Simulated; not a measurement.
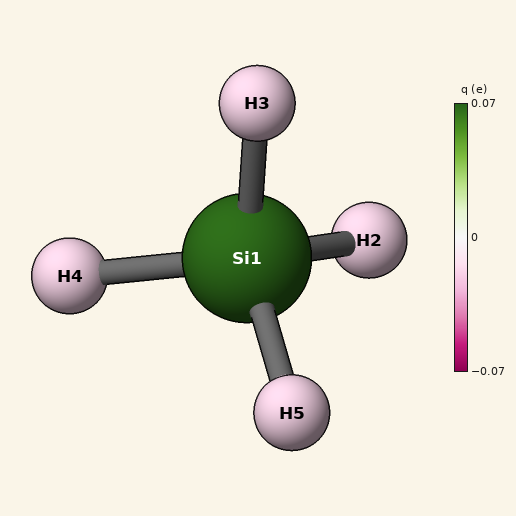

Atoms are coloured by their Mulliken charges. The computed structure is the end point of a PBE0-D4/def2-TZVP optimisation. No frequency run is at hand to confirm it as a minimum. Level of theory: RKS PBE0-D4/def2-TZVP.

Give the Mulliken charges atom by atom.

```csv
atom,value (e)
Si1,0.07
H2,−0.02
H3,−0.02
H4,−0.02
H5,−0.02
```

Mulliken values depend strongly on the basis set and can even reverse the polarity of a bond.

Cost: the PBE0-D4/def2-TZVP relaxation behind this (5 atoms in its input) took 31 s of wall time on one NVIDIA H100 GPU, with 3 threads (processor not recorded). The GPU was shared with other jobs. The program was a development build.
